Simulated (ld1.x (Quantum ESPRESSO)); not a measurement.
Pseudopotential generation for Sc (part 1 of 2)

System: scandium (Sc, Z = 21), core [Ne], reference valence 3s2 3p6 3d1 4s2 4p0, valence charge 11.
Method: ultrasoft potential, LDA (PZ), scalar-relativistic, made with ld1.x (Quantum ESPRESSO) 7.5.

## Log
```
     Program LD1 v.7.5
     --------------------------- All-electron run ----------------------------

     Sc
     scalar relativistic calculation

     atomic number is 21.00
     dft =PZ   lsd =0 sic =0 latt =0  beta=0.20 tr2=1.0E-14
     Exchange-correlation= PZ
                           (   1   1   0   0   0   0   0)
     mesh =1173 r(mesh) = 100.03074 a.u. xmin = -7.00 dx = 0.01250
     1 Ry =  13.60569312 eV, c = 137.03599908

     n l     nl                  e(Ry)          e(Ha)          e(eV)
     1 0     1S 1( 2.00)      -322.3041      -161.1520     -4385.1703
     2 0     2S 1( 2.00)       -34.7621       -17.3810      -472.9618
     2 1     2P 1( 6.00)       -28.5200       -14.2600      -388.0341
     3 0     3S 1( 2.00)        -4.0209        -2.0104       -54.7066
     3 1     3P 1( 6.00)        -2.4667        -1.2333       -33.5610
     3 2     3D 1( 1.00)        -0.2517        -0.1259        -3.4250
     4 0     4S 1( 2.00)        -0.3159        -0.1580        -4.2982
     4 1     4P 1( 0.00)        -0.1120        -0.0560        -1.5235

     final scf error:  8.8E-15 reached in  33 iterations

     Etot =   -1524.634206 Ry,    -762.317103 Ha,  -20743.705129 eV

     Ekin =    1535.302867 Ry,     767.651434 Ha,   20888.859664 eV
     Encl =   -3625.374837 Ry,   -1812.687419 Ha,  -49325.737489 eV
     Eh   =     639.619522 Ry,     319.809761 Ha,    8702.466930 eV
     Exc  =     -74.181758 Ry,     -37.090879 Ha,   -1009.294234 eV

     normalization and overlap integrals

     s(1S/1S) =  1.000000  <r> =   0.0732  <r2> =    0.0072  r(max) =   0.0476
     s(2S/2S) =  1.000000  <r> =   0.3446  <r2> =    0.1405  r(max) =   0.2845
     s(2P/2P) =  1.000000  <r> =   0.3082  <r2> =    0.1174  r(max) =   0.2329
     s(3S/3S) =  1.000000  <r> =   1.0771  <r2> =    1.3405  r(max) =   0.9213
     s(3P/3P) =  1.000000  <r> =   1.1707  <r2> =    1.6194  r(max) =   0.9685
     s(3D/3D) =  1.000000  <r> =   1.8564  <r2> =    4.7308  r(max) =   1.0974
     s(4S/4S) =  1.000000  <r> =   3.6848  <r2> =   15.6367  r(max) =   3.0587
     s(4P/4P) =  1.000000  <r> =   4.9911  <r2> =   29.1306  r(max) =   4.0268

     ------------------------ End of All-electron run ------------------------

     --------------------- Generating US pseudopotential ---------------------

      Generating local potential from pseudized AE potential:
      Matching radius rcloc =   2.0000

      Local pseudo, rcloc= 2.025 Estimated cut-off energy=     5.98 Ry

      Wfc   3S  rcut= 1.617  Using Troullier-Martins method
      Wfc-us  3S rcutus= 1.743  Estimated cut-off energy=    17.70 Ry

      Wfc   4S  rcut= 1.617  Using Troullier-Martins method
      Wfc-us  4S rcutus= 1.743  Estimated cut-off energy=    36.05 Ry

      Wfc   3P  rcut= 1.617  Using Troullier-Martins method
      Wfc-us  3P rcutus= 1.787  Estimated cut-off energy=    26.04 Ry

      Wfc   4P  rcut= 1.617  Using Troullier-Martins method
      Wfc-us  4P rcutus= 1.787  Estimated cut-off energy=    47.59 Ry

      Wfc   3D  rcut= 2.129  Using Troullier-Martins method
      Wfc-us  3D rcutus= 2.600  Estimated cut-off energy=    17.13 Ry

      Wfc   3D  rcut= 2.129  Using Troullier-Martins method
      Wfc-us  3D rcutus= 2.600  Estimated cut-off energy=    23.73 Ry

     ------------------- End of pseudopotential generation -------------------

     --------------------------- All-electron run ----------------------------

     Sc
     scalar relativistic calculation

     atomic number is 21.00
     dft =PZ   lsd =0 sic =0 latt =0  beta=0.20 tr2=1.0E-14
     Exchange-correlation= PZ
                           (   1   1   0   0   0   0   0)
     mesh =1173 r(mesh) = 100.03074 a.u. xmin = -7.00 dx = 0.01250
     1 Ry =  13.60569312 eV, c = 137.03599908

     n l     nl                  e(Ry)          e(Ha)          e(eV)
     1 0     1S 1( 2.00)      -322.3041      -161.1520     -4385.1703
     2 0     2S 1( 2.00)       -34.7621       -17.3810      -472.9618
     2 1     2P 1( 6.00)       -28.5200       -14.2600      -388.0341
     3 0     3S 1( 2.00)        -4.0209        -2.0104       -54.7066
     3 1     3P 1( 6.00)        -2.4667        -1.2333       -33.5610
     3 2     3D 1( 1.00)        -0.2517        -0.1259        -3.4250
     4 0     4S 1( 2.00)        -0.3159        -0.1580        -4.2982
     4 1     4P 1( 0.00)        -0.1120        -0.0560        -1.5235

     final scf error:  8.8E-15 reached in  33 iterations

     Etot =   -1524.634206 Ry,    -762.317103 Ha,  -20743.705129 eV

     Ekin =    1535.302867 Ry,     767.651434 Ha,   20888.859664 eV
     Encl =   -3625.374837 Ry,   -1812.687419 Ha,  -49325.737489 eV
     Eh   =     639.619522 Ry,     319.809761 Ha,    8702.466930 eV
     Exc  =     -74.181758 Ry,     -37.090879 Ha,   -1009.294234 eV

     normalization and overlap integrals

     s(1S/1S) =  1.000000  <r> =   0.0732  <r2> =    0.0072  r(max) =   0.0476
     s(2S/2S) =  1.000000  <r> =   0.3446  <r2> =    0.1405  r(max) =   0.2845
     s(2P/2P) =  1.000000  <r> =   0.3082  <r2> =    0.1174  r(max) =   0.2329
     s(3S/3S) =  1.000000  <r> =   1.0771  <r2> =    1.3405  r(max) =   0.9213
     s(3P/3P) =  1.000000  <r> =   1.1707  <r2> =    1.6194  r(max) =   0.9685
     s(3D/3D) =  1.000000  <r> =   1.8564  <r2> =    4.7308  r(max) =   1.0974
     s(4S/4S) =  1.000000  <r> =   3.6848  <r2> =   15.6367  r(max) =   3.0587
     s(4P/4P) =  1.000000  <r> =   4.9911  <r2> =   29.1306  r(max) =   4.0268

     ------------------------ End of All-electron run ------------------------

     Computing logarithmic derivative in   2.85550
     Computing logarithmic derivative in   2.85550
     Computing the partial wave expansion
     R is outside the sphere for l=    0 j= 0.00
     R is outside the sphere for l=    0 j= 0.00
     R is outside the sphere for l=    1 j= 0.00
     R is outside the sphere for l=    1 j= 0.00
     R is outside the sphere for l=    2 j= 0.00
     R is outside the sphere for l=    2 j= 0.00

     ---------------------- Testing the pseudopotential ----------------------

     Sc
     scalar relativistic calculation

     atomic number is 21.00   valence charge is 11.00
     dft =PZ   lsd =0 sic =0 latt =0  beta=0.20 tr2=1.0E-14
     mesh =1173 r(mesh) = 100.03074 xmin = -7.00 dx = 0.01250

     n l     nl             e AE (Ry)        e PS (Ry)    De AE-PS (Ry)
     1 0     3S   1( 2.00)       -4.02086       -4.15860        0.13774  !
     2 1     3P   1( 6.00)       -2.46669       -2.59952        0.13283  !
     3 2     3D   1( 1.00)       -0.25173       -0.35982        0.10809  !
     2 0     4S   1( 2.00)       -0.31591       -0.28131       -0.03460  !
     3 1     4P   1( 0.00)       -0.11197       -0.11600        0.00403

     eps = 3.6E-15  iter = 18

     Etot =   -1524.634206 Ry,    -762.317103 Ha,  -20743.705129 eV
     Etotps =   -93.019043 Ry,     -46.509521 Ha,   -1265.588554 eV

     Ekin =      25.614921 Ry,      12.807460 Ha,     348.508749 eV
     Encl =    -173.246463 Ry,     -86.623232 Ha,   -2357.138211 eV
     Ehrt =      71.736886 Ry,      35.868443 Ha,     976.030061 eV
     Ecxc =     -11.425641 Ry,      -5.712821 Ha,    -155.453768 eV
     Epseu=      -5.698746 Ry,      -2.849373 Ha,     -77.535385 eV

     ---------------------- End of pseudopotential test ----------------------
```

## Output of the test run (extracts)
```
     ---------------------- Testing the pseudopotential ----------------------

     Sc
     scalar relativistic calculation

     atomic number is 21.00   valence charge is 11.00
     dft =PZ   lsd =0 sic =0 latt =0  beta=0.20 tr2=1.0E-14
     mesh =1173 r(mesh) = 100.03074 xmin = -7.00 dx = 0.01250

     n l     nl             e AE (Ry)        e PS (Ry)    De AE-PS (Ry)
     1 0     3S   1( 2.00)       -4.02086       -4.15860        0.13774  !
     2 1     3P   1( 6.00)       -2.46669       -2.59952        0.13283  !
     3 2     3D   1( 1.00)       -0.25173       -0.35982        0.10809  !
     2 0     4S   1( 2.00)       -0.31591       -0.28131       -0.03460  !
     3 1     4P   1( 0.00)       -0.11197       -0.11600        0.00403

     eps = 3.6E-15  iter = 18

     Etot =   -1524.634206 Ry,    -762.317103 Ha,  -20743.705129 eV
     Etotps =   -93.019043 Ry,     -46.509521 Ha,   -1265.588554 eV

     Ekin =      25.614921 Ry,      12.807460 Ha,     348.508749 eV
     Encl =    -173.246463 Ry,     -86.623232 Ha,   -2357.138211 eV
     Ehrt =      71.736886 Ry,      35.868443 Ha,     976.030061 eV
     Ecxc =     -11.425641 Ry,      -5.712821 Ha,    -155.453768 eV
     Epseu=      -5.698746 Ry,      -2.849373 Ha,     -77.535385 eV

     ---------------------- End of pseudopotential test ----------------------

     ---------------------- Testing the pseudopotential ----------------------

     Sc
     scalar relativistic calculation

     atomic number is 21.00   valence charge is 11.00
     dft =PZ   lsd =0 sic =0 latt =0  beta=0.20 tr2=1.0E-14
     mesh =1173 r(mesh) = 100.03074 xmin = -7.00 dx = 0.01250

     n l     nl             e AE (Ry)        e PS (Ry)    De AE-PS (Ry)
     1 0     3S   1( 2.00)       -4.54140       -4.63018        0.08878  !
     2 1     3P   1( 6.00)       -2.98653       -3.07063        0.08411  !
     3 2     3D   1( 1.00)       -0.75178       -0.81870        0.06692  !
     2 0     4S   1( 1.00)       -0.73201       -0.65049       -0.08151  !
     3 1     4P   1( 0.00)       -0.47594       -0.44578       -0.03016  !

     eps = 1.4E-16  iter = 20

     Etot =   -1524.114782 Ry,    -762.057391 Ha,  -20736.638005 eV
     Etotps =   -92.556398 Ry,     -46.278199 Ha,   -1259.293950 eV
     dEtot_ae =       0.519424 Ry
     dEtot_ps =       0.462645 Ry,   Delta E=       0.056779 Ry

     Ekin =      25.381400 Ry,      12.690700 Ha,     345.331542 eV
     Encl =    -168.062370 Ry,     -84.031185 Ha,   -2286.605034 eV
     Ehrt =      66.872805 Ry,      33.436402 Ha,     909.850862 eV
     Ecxc =     -11.142274 Ry,      -5.571137 Ha,    -151.598360 eV
     Epseu=      -5.605959 Ry,      -2.802980 Ha,     -76.272961 eV

     ---------------------- End of pseudopotential test ----------------------

     ---------------------- Testing the pseudopotential ----------------------

     Sc
     scalar relativistic calculation

     atomic number is 21.00   valence charge is 11.00
     dft =PZ   lsd =0 sic =0 latt =0  beta=0.20 tr2=1.0E-14
     mesh =1173 r(mesh) = 100.03074 xmin = -7.00 dx = 0.01250

     n l     nl             e AE (Ry)        e PS (Ry)    De AE-PS (Ry)
     1 0     3S   1( 2.00)       -5.15647       -5.17883        0.02236  !
     2 1     3P   1( 6.00)       -3.59895       -3.61744        0.01849  !
     3 2     3D   1( 1.00)       -1.33233       -1.34166        0.00933  !
     2 0     4S   1( 0.00)       -1.16448       -1.00836       -0.15612  !
     3 1     4P   1( 0.00)       -0.85389       -0.76148       -0.09241  !

     eps = 2.6E-15  iter = 21

     Etot =   -1523.162165 Ry,    -761.581083 Ha,  -20723.676996 eV
     Etotps =   -91.717128 Ry,     -45.858564 Ha,   -1247.875099 eV
     dEtot_ae =       1.472041 Ry
     dEtot_ps =       1.301915 Ry,   Delta E=       0.170126 Ry

     Ekin =      24.826392 Ry,      12.413196 Ha,     337.780275 eV
     Encl =    -162.021777 Ry,     -81.010889 Ha,   -2204.418581 eV
     Ehrt =      61.703326 Ry,      30.851663 Ha,     839.516513 eV
     Ecxc =     -10.876205 Ry,      -5.438102 Ha,    -147.978306 eV
     Epseu=      -5.348864 Ry,      -2.674432 Ha,     -72.774999 eV

     ---------------------- End of pseudopotential test ----------------------

     ---------------------- Testing the pseudopotential ----------------------

     Sc
     scalar relativistic calculation

     atomic number is 21.00   valence charge is 11.00
     dft =PZ   lsd =0 sic =0 latt =0  beta=0.20 tr2=1.0E-14
     mesh =1173 r(mesh) = 100.03074 xmin = -7.00 dx = 0.01250

     n l     nl             e AE (Ry)        e PS (Ry)    De AE-PS (Ry)
     1 0     3S   1( 2.00)       -6.33491       -6.33272       -0.00219
     2 1     3P   1( 6.00)       -4.75016       -4.74552       -0.00464
     3 2     3D   1( 0.00)       -2.39095       -2.35376       -0.03719  !
     2 0     4S   1( 0.00)       -1.81822       -1.60145       -0.21677  !
     3 1     4P   1( 0.00)       -1.43318       -1.26269       -0.17049  !

     eps = 5.0E-15  iter = 20

     Etot =   -1521.318089 Ry,    -760.659045 Ha,  -20698.587064 eV
     Etotps =   -89.878644 Ry,     -44.939322 Ha,   -1222.861245 eV
     dEtot_ae =       3.316117 Ry
     dEtot_ps =       3.140399 Ry,   Delta E=       0.175717 Ry

     Ekin =      22.118819 Ry,      11.059409 Ha,     300.941860 eV
     Encl =    -148.893737 Ry,     -74.446868 Ha,   -2025.802491 eV
     Ehrt =      51.815632 Ry,      25.907816 Ha,     704.987589 eV
     Ecxc =      -9.863759 Ry,      -4.931880 Ha,    -134.203283 eV
     Epseu=      -5.055598 Ry,      -2.527799 Ha,     -68.784921 eV

     ---------------------- End of pseudopotential test ----------------------

     ---------------------- Testing the pseudopotential ----------------------

     Sc
     scalar relativistic calculation

     atomic number is 21.00   valence charge is 11.00
     dft =PZ   lsd =0 sic =0 latt =0  beta=0.20 tr2=1.0E-14
     mesh =1173 r(mesh) = 100.03074 xmin = -7.00 dx = 0.01250

     n l     nl             e AE (Ry)        e PS (Ry)    De AE-PS (Ry)
     1 0     3S   1( 2.00)       -4.94249       -5.08810        0.14562  !
     2 1     3P   1( 6.00)       -3.36787       -3.51062        0.14274  !
     3 2     3D   1( 0.00)       -1.06174       -1.17200        0.11026  !
     2 0     4S   1( 2.00)       -0.84259       -0.75789       -0.08470  !
     3 1     4P   1( 0.00)       -0.55525       -0.52600       -0.02925  !

     eps = 6.6E-15  iter = 24

     Etot =   -1524.001477 Ry,    -762.000738 Ha,  -20735.096413 eV
     Etotps =   -92.266163 Ry,     -46.133082 Ha,   -1255.345102 eV
     dEtot_ae =       0.632729 Ry
     dEtot_ps =       0.752880 Ry,   Delta E=      -0.120151 Ry

     Ekin =      24.559311 Ry,      12.279655 Ha,     334.146444 eV
     Encl =    -162.664854 Ry,     -81.332427 Ha,   -2213.168081 eV
     Ehrt =      62.801257 Ry,      31.400629 Ha,     854.454637 eV
     Ecxc =     -10.576272 Ry,      -5.288136 Ha,    -143.897506 eV
     Epseu=      -6.385606 Ry,      -3.192803 Ha,     -86.880597 eV

     ---------------------- End of pseudopotential test ----------------------

     ---------------------- Testing the pseudopotential ----------------------

     Sc
     scalar relativistic calculation

     atomic number is 21.00   valence charge is 11.00
     dft =PZ   lsd =0 sic =0 latt =0  beta=0.20 tr2=1.0E-14
     mesh =1173 r(mesh) = 100.03074 xmin = -7.00 dx = 0.01250

     n l     nl             e AE (Ry)        e PS (Ry)    De AE-PS (Ry)
     1 0     3S   1( 2.00)       -4.11595       -4.23160        0.11566  !
     2 1     3P   1( 6.00)       -2.56118       -2.67276        0.11158  !
     3 2     3D   1( 1.00)       -0.33592       -0.42854        0.09262  !
     2 0     4S   1( 1.00)       -0.36851       -0.32121       -0.04730  !
     3 1     4P   1( 1.00)       -0.15433       -0.15089       -0.00344

     eps = 5.4E-15  iter = 26

     Etot =   -1524.425362 Ry,    -762.212681 Ha,  -20740.863658 eV
     Etotps =   -92.851378 Ry,     -46.425689 Ha,   -1263.307352 eV
     dEtot_ae =       0.208844 Ry
     dEtot_ps =       0.167665 Ry,   Delta E=       0.041179 Ry

     Ekin =      25.840736 Ry,      12.920368 Ha,     351.581119 eV
     Encl =    -172.454303 Ry,     -86.227151 Ha,   -2346.360321 eV
     Ehrt =      70.990334 Ry,      35.495167 Ha,     965.872699 eV
     Ecxc =     -11.374524 Ry,      -5.687262 Ha,    -154.758281 eV
     Epseu=      -5.853621 Ry,      -2.926810 Ha,     -79.642568 eV

     ---------------------- End of pseudopotential test ----------------------

     ---------------------- Testing the pseudopotential ----------------------

     Sc
     scalar relativistic calculation

     atomic number is 21.00   valence charge is 11.00
     dft =PZ   lsd =0 sic =0 latt =0  beta=0.20 tr2=1.0E-14
     mesh =1173 r(mesh) = 100.03074 xmin = -7.00 dx = 0.01250

     n l     nl             e AE (Ry)        e PS (Ry)    De AE-PS (Ry)
     1 0     3S   1( 2.00)       -4.62899       -4.69599        0.06700  !
     2 1     3P   1( 6.00)       -3.07302       -3.13636        0.06334  !
     3 2     3D   1( 1.00)       -0.82814       -0.87904        0.05090  !
     2 0     4S   1( 0.00)       -0.77797       -0.68398       -0.09400  !
     3 1     4P   1( 1.00)       -0.51853       -0.48028       -0.03825  !

     eps = 6.7E-15  iter = 24

     Etot =   -1523.857326 Ry,    -761.928663 Ha,  -20733.135136 eV
     Etotps =   -92.352468 Ry,     -46.176234 Ha,   -1256.519341 eV
     dEtot_ae =       0.776880 Ry
     dEtot_ps =       0.666575 Ry,   Delta E=       0.110305 Ry

     Ekin =      25.626506 Ry,      12.813253 Ha,     348.666371 eV
     Encl =    -167.347144 Ry,     -83.673572 Ha,   -2276.873893 eV
     Ehrt =      66.240398 Ry,      33.120199 Ha,     901.246521 eV
     Ecxc =     -11.100602 Ry,      -5.550301 Ha,    -151.031386 eV
     Epseu=      -5.771625 Ry,      -2.885812 Ha,     -78.526954 eV

     ---------------------- End of pseudopotential test ----------------------

     ---------------------- Testing the pseudopotential ----------------------

     Sc
     scalar relativistic calculation

     atomic number is 21.00   valence charge is 11.00
     dft =PZ   lsd =0 sic =0 latt =0  beta=0.20 tr2=1.0E-14
     mesh =1173 r(mesh) = 100.03074 xmin = -7.00 dx = 0.01250

     n l     nl             e AE (Ry)        e PS (Ry)    De AE-PS (Ry)
     1 0     3S   1( 2.00)       -4.23547       -4.22350       -0.01197  !
     2 1     3P   1( 6.00)       -2.69487       -2.68116       -0.01371  !
     3 2     3D   1( 2.00)       -0.52760       -0.51573       -0.01187  !
     2 0     4S   1( 0.00)       -0.63116       -0.53604       -0.09512  !
     3 1     4P   1( 0.00)       -0.39886       -0.34892       -0.04994  !

     eps = 9.5E-15  iter = 26

     Etot =   -1524.066829 Ry,    -762.033414 Ha,  -20735.985571 eV
     Etotps =   -92.622098 Ry,     -46.311049 Ha,   -1260.187839 eV
     dEtot_ae =       0.567377 Ry
     dEtot_ps =       0.396945 Ry,   Delta E=       0.170432 Ry

     Ekin =      26.717714 Ry,      13.358857 Ha,     363.513016 eV
     Encl =    -172.811105 Ry,     -86.405552 Ha,   -2351.214862 eV
     Ehrt =      70.692790 Ry,      35.346395 Ha,     961.824408 eV
     Ecxc =     -11.670468 Ry,      -5.835234 Ha,    -158.784808 eV
     Epseu=      -5.551029 Ry,      -2.775514 Ha,     -75.525593 eV

     ---------------------- End of pseudopotential test ----------------------
```

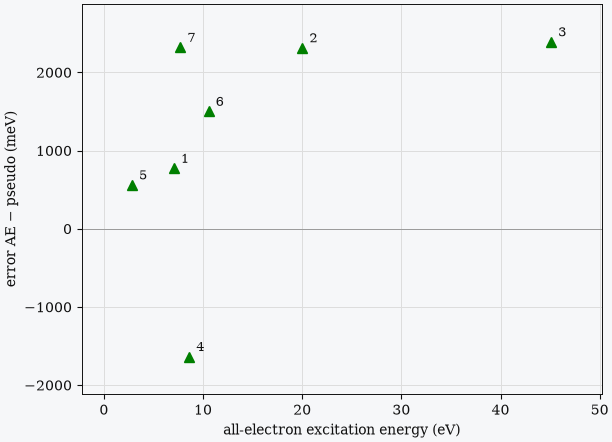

*Errors, all-electron minus pseudo, of the energies of valence configurations relative to the unpolarised reference 3s2 3p6 3d1 4s2 4p0. Points: 1 = 3s2 3p6 3d1 4s1 4p0; 2 = 3s2 3p6 3d1 4s0 4p0; 3 = 3s2 3p6 3d0 4s0 4p0; 4 = 3s2 3p6 3d0 4s2 4p0; 5 = 3s2 3p6 3d1 4s1 4p1; 6 = 3s2 3p6 3d1 4s0 4p1; 7 = 3s2 3p6 3d2 4s0 4p0. Not all tests gave a result: test run stopped at test 8 of 9 (negative rho).*

- Worst configuration: 3s2 3p6 3d0 4s0 4p0 (charge +3): the error is +2391 meV on an all-electron energy of +45.12 eV relative to the reference, or 5.3 %. Note that the pseudo-atom misses its own reference levels by up to 1.87 eV.
- Errors in meV: 3s2 3p6 3d1 4s1 4p0: +773; 3s2 3p6 3d1 4s0 4p0: +2315; 3s2 3p6 3d0 4s0 4p0: +2391; 3s2 3p6 3d0 4s2 4p0: -1635; 3s2 3p6 3d1 4s1 4p1: +560; 3s2 3p6 3d1 4s0 4p1: +1501; 3s2 3p6 3d2 4s0 4p0: +2319.
- Configurations within 10 meV and within 50 meV: 0 and 0 of 7. The potential isn't sound: its overlap operator has a negative eigenvalue, -0.6. In the spherical-Bessel test 3p stands at −2.984 Ry at the top cutoff of 400 Ry against −2.467 Ry all-electron and −2.600 Ry from the radial solver of ld1.x; 3d stands at 0.022 Ry at the top cutoff of 400 Ry against −0.252 Ry all-electron and −0.360 Ry from the radial solver of ld1.x. The test also has a d level at −7.2 Ry, far below the valence levels of the same l, which points to ghost states. No cutoff can be given, and the search for ghost states has no verdict. The s channel couldn't be tested for ghost states or cutoffs, since the overlap operator isn't positive definite there.

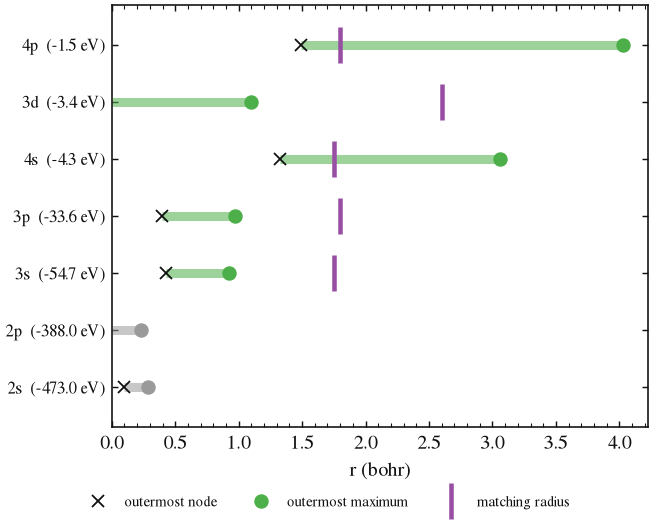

*Outer shells of the all-electron reference atom: each bar runs from the outermost node (or the nucleus) to the outermost maximum of u(r); the tick is the radius chosen for the pseudo-wave. Shells without a tick have no pseudo-wave of their own. Levels, nodes and maxima are from ld1.x, scalar-relativistic.*

- Radii against the shells: 3s: 1.75 bohr, outside the maximum; 3p: 1.80 bohr, outside the maximum; 4s: 1.75 bohr, between node and maximum; 3d: 2.60 bohr, outside the maximum; 4p: 1.80 bohr, between node and maximum.

(Continued in part 2.) Outcome of the run: generated, but the overlap operator is not positive, so unusable; the Bessel test doesn't meet the 3p level; the pseudo-atom misses its reference levels by up to 1.87 eV (3s).

Cost: the calculation behind this took 2.2 s (wall time) on one thread (processor not recorded).
